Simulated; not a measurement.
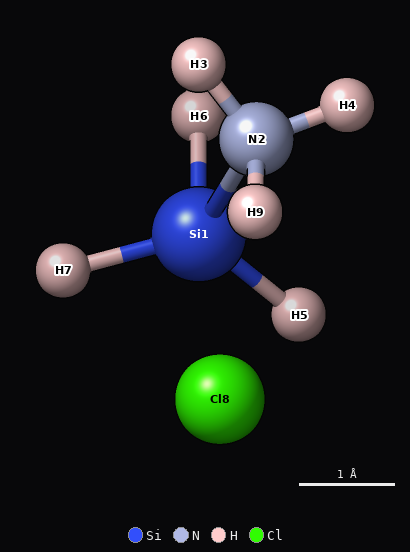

Fig. 1: The input geometry (ball-and-stick view, seen at an oblique angle; atoms are numbered from 1 in the order of the input). Bond lengths as drawn: H–N 1.03 to 1.06 Å, H–Si 1.48 to 1.52 Å and N–Si 1.94 Å.

Run report: SiNH₆Cl, molecular dynamics (part 1 of 4)

The run: molecular dynamics of SiNH₆Cl. Method and program: RKS B3LYP/cc-pVDZ.

It belongs to a series of runs on one base structure; here: dynamics from the highest image of the converged band. Figures and captions count atoms from 1; the log counts them from 0 in places.

The input
```yaml
crystal:
  periodic: [false, false, false]
  atoms:
    - { symbol: Si, position_ang: [0.087293, -0.101401, 0.073388] }
    - { symbol: "N", position_ang: [0.121713, -0.207957, 2.009463] }
    - { symbol: H, position_ang: [-0.808372, -0.202108, 2.440682] }
    - { symbol: H, position_ang: [0.675646, 0.542367, 2.435437] }
    - { symbol: H, position_ang: [1.378732, 0.309154, -0.525156] }
    - { symbol: H, position_ang: [-0.715623, 1.19183, 0.106117] }
    - { symbol: H, position_ang: [-0.841886, -1.070766, -0.551637] }
    - { symbol: Cl, position_ang: [1.44226, -2.297715, 0.693116] }
    - { symbol: H, position_ang: [0.617438, -1.133307, 2.13189] }
basis:
  gaussian: { orbitals: cc-pVDZ }
hamiltonian:
  xc: b3lyp
md:
  timestep: 0.5
  n_steps: 200
  ensemble: nve
  temperature: 100.0
  initial_velocities: maxwell_boltzmann
  seed: 9743
```

Run on 1 thread of Arm Neoverse V1, 24 GiB of memory available, shared host.

Command:
```bash
dft run input.yaml --threads 1 --pin off --max-ram 2048MiB --backend cpu --events-out ev --progress --plain --runs-dir out
```

Log
```
Engine: dft, aarch64-unknown-linux-gnu
Functional definition: B3LYP
  parameter a0 = 0.2
  parameter ax = 0.72
  parameter ac = 0.81
  exchange = (1 - a0 - ax)*slater_x + ax*b88_x + a0*exact_x
  correlation = (1 - ac)*vwn_rpa_c + ac*lyp_c
888 factors; integrals over basis functions are off by at most 3.2e-4 eV
mean field evaluation 1: about -21985.8572 eV, gradient 4.3e1 eV
mean field evaluation 2: about -21983.7363 eV, gradient 5.3e1 eV
mean field evaluation 4: about -21989.5736 eV, gradient 1.9e0 eV
mean field evaluation 8: about -21989.5984 eV, gradient 5.5e-2 eV
mean field -21989.59839315 eV, -808.1028358631 hartree, gradient 1.3e-5 eV, S^2 0.000000; 0 other end points of the search recorded, 0 dependent functions left out
the calculation of the forces begins
reference -21989.59862477 eV, -808.1028443752 hartree; 22, 22 occupied and 58, 58 virtual orbitals, 888 factors
md step     0: t =     0.00 fs  T =   100.0 K  F+E_penalty+E_count = -21989.59839315 eV  E_kin = 0.090482 eV  conserved = -21989.50791115 eV  (25 SCF iters)
these checks for a lower state are left out or cut short: starts, cluster_reference, orbital_swaps, neighbouring_geometries, increment
888 factors; integrals over basis functions are off by at most 3.3e-4 eV
mean field evaluation 16: about -21989.5803 eV, gradient 4.1e-1 eV
mean field -21989.59596903 eV, -808.1027467783 hartree, gradient 1.7e-5 eV, S^2 0.000000; 0 other end points of the search recorded, 0 dependent functions left out
the calculation of the forces begins
reference -21989.59620052 eV, -808.1027552854 hartree; 22, 22 occupied and 58, 58 virtual orbitals, 888 factors
md step     1: t =     0.50 fs  T =    97.3 K  F+E_penalty+E_count = -21989.59596903 eV  E_kin = 0.088080 eV  conserved = -21989.50788890 eV  (21 SCF iters)
[... from here on the SCF iterations and repeated set-up lines of each step are left out, up to the last step ...]
md step     2: t =     1.00 fs  T =    90.8 K  F+E_penalty+E_count = -21989.58997465 eV  E_kin = 0.082145 eV  conserved = -21989.50782989 eV  (22 SCF iters)
md step     3: t =     1.50 fs  T =    81.3 K  F+E_penalty+E_count = -21989.58134373 eV  E_kin = 0.073597 eV  conserved = -21989.50774711 eV  (22 SCF iters)
md step     4: t =     2.00 fs  T =    70.4 K  F+E_penalty+E_count = -21989.57138399 eV  E_kin = 0.063725 eV  conserved = -21989.50765855 eV  (21 SCF iters)
md step     5: t =     2.50 fs  T =    59.6 K  F+E_penalty+E_count = -21989.56149380 eV  E_kin = 0.053912 eV  conserved = -21989.50758204 eV  (21 SCF iters)
md step     6: t =     3.00 fs  T =    50.1 K  F+E_penalty+E_count = -21989.55288255 eV  E_kin = 0.045352 eV  conserved = -21989.50753031 eV  (22 SCF iters)
md step     7: t =     3.50 fs  T =    43.0 K  F+E_penalty+E_count = -21989.54637288 eV  E_kin = 0.038865 eV  conserved = -21989.50750766 eV  (21 SCF iters)
md step     8: t =     4.00 fs  T =    38.5 K  F+E_penalty+E_count = -21989.54233007 eV  E_kin = 0.034819 eV  conserved = -21989.50751066 eV  (21 SCF iters)
md step     9: t =     4.50 fs  T =    36.7 K  F+E_penalty+E_count = -21989.54071317 eV  E_kin = 0.033182 eV  conserved = -21989.50753102 eV  (21 SCF iters)
md step    10: t =     5.00 fs  T =    37.2 K  F+E_penalty+E_count = -21989.54120274 eV  E_kin = 0.033643 eV  conserved = -21989.50755967 eV  (22 SCF iters)
md step    11: t =     5.50 fs  T =    39.5 K  F+E_penalty+E_count = -21989.54334296 eV  E_kin = 0.035753 eV  conserved = -21989.50758984 eV  (22 SCF iters)
md step    12: t =     6.00 fs  T =    43.1 K  F+E_penalty+E_count = -21989.54664759 eV  E_kin = 0.039029 eV  conserved = -21989.50761884 eV  (23 SCF iters)
md step    13: t =     6.50 fs  T =    47.5 K  F+E_penalty+E_count = -21989.55064603 eV  E_kin = 0.042999 eV  conserved = -21989.50764677 eV  (22 SCF iters)
md step    14: t =     7.00 fs  T =    52.2 K  F+E_penalty+E_count = -21989.55488216 eV  E_kin = 0.047207 eV  conserved = -21989.50767531 eV  (22 SCF iters)
md step    15: t =     7.50 fs  T =    56.6 K  F+E_penalty+E_count = -21989.55889497 eV  E_kin = 0.051190 eV  conserved = -21989.50770449 eV  (23 SCF iters)
md step    16: t =     8.00 fs  T =    60.2 K  F+E_penalty+E_count = -21989.56221988 eV  E_kin = 0.054488 eV  conserved = -21989.50773156 eV  (22 SCF iters)
md step    17: t =     8.50 fs  T =    62.6 K  F+E_penalty+E_count = -21989.56443143 eV  E_kin = 0.056680 eV  conserved = -21989.50775152 eV  (21 SCF iters)
md step    18: t =     9.00 fs  T =    63.5 K  F+E_penalty+E_count = -21989.56522261 eV  E_kin = 0.057464 eV  conserved = -21989.50775846 eV  (21 SCF iters)
md step    19: t =     9.50 fs  T =    62.7 K  F+E_penalty+E_count = -21989.56449479 eV  E_kin = 0.056746 eV  conserved = -21989.50774837 eV  (21 SCF iters)
md step    20: t =    10.00 fs  T =    60.4 K  F+E_penalty+E_count = -21989.56241766 eV  E_kin = 0.054696 eV  conserved = -21989.50772132 eV  (22 SCF iters)
md step    21: t =    10.50 fs  T =    57.2 K  F+E_penalty+E_count = -21989.55942589 eV  E_kin = 0.051744 eV  conserved = -21989.50768223 eV  (22 SCF iters)
md step    22: t =    11.00 fs  T =    53.6 K  F+E_penalty+E_count = -21989.55614023 eV  E_kin = 0.048500 eV  conserved = -21989.50763990 eV  (25 SCF iters)
md step    23: t =    11.50 fs  T =    50.4 K  F+E_penalty+E_count = -21989.55322910 eV  E_kin = 0.045625 eV  conserved = -21989.50760447 eV  (21 SCF iters)
md step    24: t =    12.00 fs  T =    48.3 K  F+E_penalty+E_count = -21989.55125049 eV  E_kin = 0.043666 eV  conserved = -21989.50758417 eV  (21 SCF iters)
md step    25: t =    12.50 fs  T =    47.5 K  F+E_penalty+E_count = -21989.55052409 eV  E_kin = 0.042941 eV  conserved = -21989.50758274 eV  (21 SCF iters)
md step    26: t =    13.00 fs  T =    48.0 K  F+E_penalty+E_count = -21989.55107319 eV  E_kin = 0.043475 eV  conserved = -21989.50759852 eV  (21 SCF iters)
md step    27: t =    13.50 fs  T =    49.8 K  F+E_penalty+E_count = -21989.55265125 eV  E_kin = 0.045026 eV  conserved = -21989.50762530 eV  (21 SCF iters)
md step    28: t =    14.00 fs  T =    52.1 K  F+E_penalty+E_count = -21989.55483877 eV  E_kin = 0.047184 eV  conserved = -21989.50765467 eV  (21 SCF iters)
md step    29: t =    14.50 fs  T =    54.7 K  F+E_penalty+E_count = -21989.55717454 eV  E_kin = 0.049496 eV  conserved = -21989.50767873 eV  (21 SCF iters)
md step    30: t =    15.00 fs  T =    57.0 K  F+E_penalty+E_count = -21989.55927842 eV  E_kin = 0.051586 eV  conserved = -21989.50769246 eV  (21 SCF iters)
md step    31: t =    15.50 fs  T =    58.8 K  F+E_penalty+E_count = -21989.56092987 eV  E_kin = 0.053235 eV  conserved = -21989.50769462 eV  (22 SCF iters)
md step    32: t =    16.00 fs  T =    60.1 K  F+E_penalty+E_count = -21989.56208653 eV  E_kin = 0.054399 eV  conserved = -21989.50768793 eV  (22 SCF iters)
md step    33: t =    16.50 fs  T =    61.0 K  F+E_penalty+E_count = -21989.56284521 eV  E_kin = 0.055169 eV  conserved = -21989.50767661 eV  (22 SCF iters)
md step    34: t =    17.00 fs  T =    61.6 K  F+E_penalty+E_count = -21989.56337285 eV  E_kin = 0.055707 eV  conserved = -21989.50766544 eV  (23 SCF iters)
md step    35: t =    17.50 fs  T =    62.1 K  F+E_penalty+E_count = -21989.56383513 eV  E_kin = 0.056178 eV  conserved = -21989.50765734 eV  (22 SCF iters)
md step    36: t =    18.00 fs  T =    62.7 K  F+E_penalty+E_count = -21989.56435253 eV  E_kin = 0.056699 eV  conserved = -21989.50765306 eV  (23 SCF iters)
md step    37: t =    18.50 fs  T =    63.4 K  F+E_penalty+E_count = -21989.56499204 eV  E_kin = 0.057341 eV  conserved = -21989.50765096 eV  (22 SCF iters)
md step    38: t =    19.00 fs  T =    64.3 K  F+E_penalty+E_count = -21989.56578769 eV  E_kin = 0.058138 eV  conserved = -21989.50764959 eV  (22 SCF iters)
md step    39: t =    19.50 fs  T =    65.3 K  F+E_penalty+E_count = -21989.56676406 eV  E_kin = 0.059115 eV  conserved = -21989.50764856 eV  (22 SCF iters)
md step    40: t =    20.00 fs  T =    66.6 K  F+E_penalty+E_count = -21989.56794123 eV  E_kin = 0.060292 eV  conserved = -21989.50764917 eV  (21 SCF iters)
md step    41: t =    20.50 fs  T =    68.1 K  F+E_penalty+E_count = -21989.56931035 eV  E_kin = 0.061656 eV  conserved = -21989.50765444 eV  (22 SCF iters)
md step    42: t =    21.00 fs  T =    69.8 K  F+E_penalty+E_count = -21989.57078618 eV  E_kin = 0.063119 eV  conserved = -21989.50766706 eV  (21 SCF iters)
md step    43: t =    21.50 fs  T =    71.3 K  F+E_penalty+E_count = -21989.57216337 eV  E_kin = 0.064475 eV  conserved = -21989.50768798 eV  (21 SCF iters)
md step    44: t =    22.00 fs  T =    72.3 K  F+E_penalty+E_count = -21989.57310564 eV  E_kin = 0.065391 eV  conserved = -21989.50771465 eV  (22 SCF iters)
md step    45: t =    22.50 fs  T =    72.3 K  F+E_penalty+E_count = -21989.57319044 eV  E_kin = 0.065450 eV  conserved = -21989.50774063 eV  (23 SCF iters)
md step    46: t =    23.00 fs  T =    71.0 K  F+E_penalty+E_count = -21989.57201016 eV  E_kin = 0.064252 eV  conserved = -21989.50775769 eV  (25 SCF iters)
md step    47: t =    23.50 fs  T =    68.0 K  F+E_penalty+E_count = -21989.56930368 eV  E_kin = 0.061546 eV  conserved = -21989.50775811 eV  (22 SCF iters)
md step    48: t =    24.00 fs  T =    63.4 K  F+E_penalty+E_count = -21989.56507798 eV  E_kin = 0.057341 eV  conserved = -21989.50773746 eV  (22 SCF iters)
md step    49: t =    24.50 fs  T =    57.4 K  F+E_penalty+E_count = -21989.55967574 eV  E_kin = 0.051979 eV  conserved = -21989.50769671 eV  (22 SCF iters)
md step    50: t =    25.00 fs  T =    51.0 K  F+E_penalty+E_count = -21989.55375810 eV  E_kin = 0.046116 eV  conserved = -21989.50764250 eV  (22 SCF iters)
md step    51: t =    25.50 fs  T =    44.9 K  F+E_penalty+E_count = -21989.54819731 eV  E_kin = 0.040612 eV  conserved = -21989.50758576 eV  (22 SCF iters)
md step    52: t =    26.00 fs  T =    40.2 K  F+E_penalty+E_count = -21989.54390277 eV  E_kin = 0.036364 eV  conserved = -21989.50753867 eV  (21 SCF iters)
md step    53: t =    26.50 fs  T =    37.7 K  F+E_penalty+E_count = -21989.54162767 eV  E_kin = 0.034116 eV  conserved = -21989.50751119 eV  (21 SCF iters)
md step    54: t =    27.00 fs  T =    37.9 K  F+E_penalty+E_count = -21989.54181185 eV  E_kin = 0.034303 eV  conserved = -21989.50750850 eV  (22 SCF iters)
md step    55: t =    27.50 fs  T =    40.9 K  F+E_penalty+E_count = -21989.54450277 eV  E_kin = 0.036973 eV  conserved = -21989.50752956 eV  (21 SCF iters)
md step    56: t =    28.00 fs  T =    46.2 K  F+E_penalty+E_count = -21989.54937162 eV  E_kin = 0.041803 eV  conserved = -21989.50756848 eV  (21 SCF iters)
md step    57: t =    28.50 fs  T =    53.3 K  F+E_penalty+E_count = -21989.55580639 eV  E_kin = 0.048190 eV  conserved = -21989.50761685 eV  (21 SCF iters)
md step    58: t =    29.00 fs  T =    61.2 K  F+E_penalty+E_count = -21989.56304389 eV  E_kin = 0.055377 eV  conserved = -21989.50766652 eV  (22 SCF iters)
md step    59: t =    29.50 fs  T =    69.2 K  F+E_penalty+E_count = -21989.57029815 eV  E_kin = 0.062587 eV  conserved = -21989.50771140 eV  (23 SCF iters)
md step    60: t =    30.00 fs  T =    76.4 K  F+E_penalty+E_count = -21989.57685621 eV  E_kin = 0.069108 eV  conserved = -21989.50774783 eV  (23 SCF iters)
md step    61: t =    30.50 fs  T =    82.2 K  F+E_penalty+E_count = -21989.58213514 eV  E_kin = 0.074361 eV  conserved = -21989.50777416 eV  (22 SCF iters)
md step    62: t =    31.00 fs  T =    86.1 K  F+E_penalty+E_count = -21989.58571048 eV  E_kin = 0.077922 eV  conserved = -21989.50778888 eV  (22 SCF iters)
md step    63: t =    31.50 fs  T =    87.9 K  F+E_penalty+E_count = -21989.58733633 eV  E_kin = 0.079545 eV  conserved = -21989.50779097 eV  (22 SCF iters)
md step    64: t =    32.00 fs  T =    87.5 K  F+E_penalty+E_count = -21989.58696340 eV  E_kin = 0.079184 eV  conserved = -21989.50777951 eV  (22 SCF iters)
md step    65: t =    32.50 fs  T =    85.1 K  F+E_penalty+E_count = -21989.58475393 eV  E_kin = 0.076999 eV  conserved = -21989.50775490 eV  (22 SCF iters)
md step    66: t =    33.00 fs  T =    81.1 K  F+E_penalty+E_count = -21989.58107779 eV  E_kin = 0.073358 eV  conserved = -21989.50771976 eV  (23 SCF iters)
md step    67: t =    33.50 fs  T =    76.0 K  F+E_penalty+E_count = -21989.57647586 eV  E_kin = 0.068797 eV  conserved = -21989.50767844 eV  (22 SCF iters)
md step    68: t =    34.00 fs  T =    70.7 K  F+E_penalty+E_count = -21989.57158831 eV  E_kin = 0.063951 eV  conserved = -21989.50763745 eV  (21 SCF iters)
md step    69: t =    34.50 fs  T =    65.7 K  F+E_penalty+E_count = -21989.56705338 eV  E_kin = 0.059450 eV  conserved = -21989.50760372 eV  (25 SCF iters)
md step    70: t =    35.00 fs  T =    61.7 K  F+E_penalty+E_count = -21989.56339931 eV  E_kin = 0.055817 eV  conserved = -21989.50758255 eV  (22 SCF iters)
md step    71: t =    35.50 fs  T =    59.0 K  F+E_penalty+E_count = -21989.56095777 eV  E_kin = 0.053381 eV  conserved = -21989.50757630 eV  (21 SCF iters)
md step    72: t =    36.00 fs  T =    57.7 K  F+E_penalty+E_count = -21989.55982459 eV  E_kin = 0.052241 eV  conserved = -21989.50758362 eV  (21 SCF iters)
md step    73: t =    36.50 fs  T =    57.8 K  F+E_penalty+E_count = -21989.55988196 eV  E_kin = 0.052282 eV  conserved = -21989.50759965 eV  (21 SCF iters)
md step    74: t =    37.00 fs  T =    58.9 K  F+E_penalty+E_count = -21989.56087650 eV  E_kin = 0.053259 eV  conserved = -21989.50761761 eV  (21 SCF iters)
md step    75: t =    37.50 fs  T =    60.7 K  F+E_penalty+E_count = -21989.56252533 eV  E_kin = 0.054894 eV  conserved = -21989.50763124 eV  (22 SCF iters)
md step    76: t =    38.00 fs  T =    63.0 K  F+E_penalty+E_count = -21989.56461016 eV  E_kin = 0.056972 eV  conserved = -21989.50763796 eV  (22 SCF iters)
md step    77: t =    38.50 fs  T =    65.6 K  F+E_penalty+E_count = -21989.56702019 eV  E_kin = 0.059381 eV  conserved = -21989.50763950 eV  (21 SCF iters)
md step    78: t =    39.00 fs  T =    68.6 K  F+E_penalty+E_count = -21989.56972818 eV  E_kin = 0.062087 eV  conserved = -21989.50764072 eV  (21 SCF iters)
md step    79: t =    39.50 fs  T =    71.9 K  F+E_penalty+E_count = -21989.57271375 eV  E_kin = 0.065066 eV  conserved = -21989.50764762 eV  (22 SCF iters)
md step    80: t =    40.00 fs  T =    75.4 K  F+E_penalty+E_count = -21989.57587128 eV  E_kin = 0.068207 eV  conserved = -21989.50766405 eV  (23 SCF iters)
md step    81: t =    40.50 fs  T =    78.8 K  F+E_penalty+E_count = -21989.57895162 eV  E_kin = 0.071262 eV  conserved = -21989.50768915 eV  (23 SCF iters)
md step    82: t =    41.00 fs  T =    81.6 K  F+E_penalty+E_count = -21989.58157395 eV  E_kin = 0.073857 eV  conserved = -21989.50771723 eV  (23 SCF iters)
md step    83: t =    41.50 fs  T =    83.5 K  F+E_penalty+E_count = -21989.58331188 eV  E_kin = 0.075572 eV  conserved = -21989.50773979 eV  (22 SCF iters)
md step    84: t =    42.00 fs  T =    84.1 K  F+E_penalty+E_count = -21989.58382428 eV  E_kin = 0.076075 eV  conserved = -21989.50774883 eV  (22 SCF iters)
md step    85: t =    42.50 fs  T =    83.2 K  F+E_penalty+E_count = -21989.58297861 eV  E_kin = 0.075239 eV  conserved = -21989.50774004 eV  (22 SCF iters)
md step    86: t =    43.00 fs  T =    80.9 K  F+E_penalty+E_count = -21989.58091662 eV  E_kin = 0.073202 eV  conserved = -21989.50771492 eV  (23 SCF iters)
md step    87: t =    43.50 fs  T =    77.8 K  F+E_penalty+E_count = -21989.57803263 eV  E_kin = 0.070352 eV  conserved = -21989.50768018 eV  (22 SCF iters)
md step    88: t =    44.00 fs  T =    74.3 K  F+E_penalty+E_count = -21989.57487108 eV  E_kin = 0.067226 eV  conserved = -21989.50764531 eV  (22 SCF iters)
md step    89: t =    44.50 fs  T =    71.1 K  F+E_penalty+E_count = -21989.57197997 eV  E_kin = 0.064361 eV  conserved = -21989.50761917 eV  (22 SCF iters)
md step    90: t =    45.00 fs  T =    68.7 K  F+E_penalty+E_count = -21989.56977336 eV  E_kin = 0.062167 eV  conserved = -21989.50760685 eV  (22 SCF iters)
md step    91: t =    45.50 fs  T =    67.2 K  F+E_penalty+E_count = -21989.56845137 eV  E_kin = 0.060843 eV  conserved = -21989.50760804 eV  (22 SCF iters)
md step    92: t =    46.00 fs  T =    66.7 K  F+E_penalty+E_count = -21989.56800197 eV  E_kin = 0.060384 eV  conserved = -21989.50761786 eV  (25 SCF iters)
md step    93: t =    46.50 fs  T =    67.0 K  F+E_penalty+E_count = -21989.56827464 eV  E_kin = 0.060645 eV  conserved = -21989.50762922 eV  (23 SCF iters)
md step    94: t =    47.00 fs  T =    67.9 K  F+E_penalty+E_count = -21989.56908843 eV  E_kin = 0.061452 eV  conserved = -21989.50763618 eV  (23 SCF iters)
md step    95: t =    47.50 fs  T =    69.3 K  F+E_penalty+E_count = -21989.57032461 eV  E_kin = 0.062688 eV  conserved = -21989.50763651 eV  (21 SCF iters)
md step    96: t =    48.00 fs  T =    71.1 K  F+E_penalty+E_count = -21989.57196425 eV  E_kin = 0.064332 eV  conserved = -21989.50763226 eV  (21 SCF iters)
md step    97: t =    48.50 fs  T =    73.4 K  F+E_penalty+E_count = -21989.57405844 eV  E_kin = 0.066430 eV  conserved = -21989.50762834 eV  (21 SCF iters)
md step    98: t =    49.00 fs  T =    76.3 K  F+E_penalty+E_count = -21989.57665093 eV  E_kin = 0.069020 eV  conserved = -21989.50763062 eV  (21 SCF iters)
md step    99: t =    49.50 fs  T =    79.6 K  F+E_penalty+E_count = -21989.57969216 eV  E_kin = 0.072050 eV  conserved = -21989.50764210 eV  (21 SCF iters)
md step   100: t =    50.00 fs  T =    83.3 K  F+E_penalty+E_count = -21989.58299319 eV  E_kin = 0.075332 eV  conserved = -21989.50766132 eV  (22 SCF iters)
md step   101: t =    50.50 fs  T =    86.8 K  F+E_penalty+E_count = -21989.58624645 eV  E_kin = 0.078564 eV  conserved = -21989.50768287 eV  (23 SCF iters)
md step   102: t =    51.00 fs  T =    90.0 K  F+E_penalty+E_count = -21989.58910884 eV  E_kin = 0.081409 eV  conserved = -21989.50769959 eV  (23 SCF iters)
md step   103: t =    51.50 fs  T =    92.4 K  F+E_penalty+E_count = -21989.59131377 eV  E_kin = 0.083608 eV  conserved = -21989.50770566 eV  (23 SCF iters)
md step   104: t =    52.00 fs  T =    94.0 K  F+E_penalty+E_count = -21989.59276342 eV  E_kin = 0.085065 eV  conserved = -21989.50769883 eV  (23 SCF iters)
md step   105: t =    52.50 fs  T =    94.9 K  F+E_penalty+E_count = -21989.59356181 eV  E_kin = 0.085880 eV  conserved = -21989.50768196 eV  (21 SCF iters)
```

Time and hardware: the B3LYP/cc-pVDZ dynamics run behind this (9 atoms in its input) took 10 min on one thread of Arm Neoverse V1. The machine was shared, so the time is rough. The program was a development build.
